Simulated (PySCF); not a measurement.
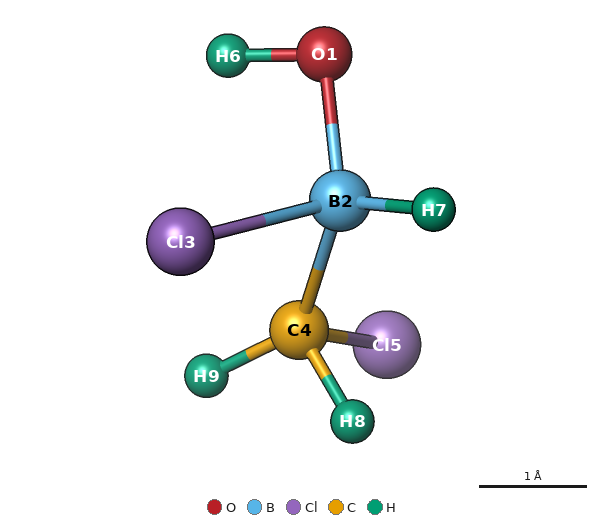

Numbered structure. State: charge −1, singlet. Geometry: a frame of a GFN2-xTB molecular-dynamics simulation, not a minimum.

Q: What is the geometry at O1?

A: O1 has 2 neighbours (B2 at 1.48, H6 at 0.97 Å); the arrangement is bent.

Q: Which bond is the longest?

A: B2–Cl3, 2.005 Å.

Q: What is the dihedral angle O1–B2–C4–Cl5?

A: 57° in size, that is gauche.

The PBE0/pcSseg-1 NMR shielding run behind this (9 atoms in its input) took 18 s of wall time on one thread (processor not recorded).
